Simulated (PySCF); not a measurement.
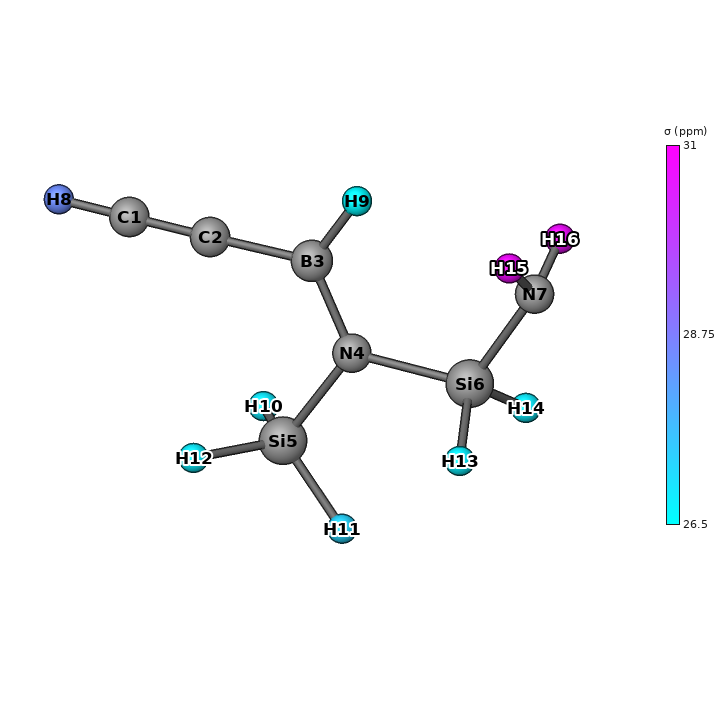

Atoms are coloured by their isotropic NMR shieldings (H only, the others grey). Computed geometry: GFN2-xTB optimisation. No frequency run is at hand to confirm it as a minimum. Method: GIAO PBE0/pcSseg-1 NMR shielding, non-relativistic, gas phase (PySCF 2.14.0).

List the isotropic NMR shieldings of the H atoms.

```
atom  σ (ppm)
  H8    28.47
  H9    26.60
 H10    26.85
 H11    27.22
 H12    26.78
 H13    26.75
 H14    26.80
 H15    30.78
 H16    30.73
```

The geometry is semi-empirical. Around B, Si such bond lengths and angles can be off by a tenth of an ångström or more and by several degrees, and values that hang on the shape move with them.

The PBE0/pcSseg-1 NMR shielding run behind this (16 atoms in its input) took 58 s of wall time on one thread of Arm Neoverse N1, with a peak memory of 0.95 GiB. The host was shared, so the time is rough.
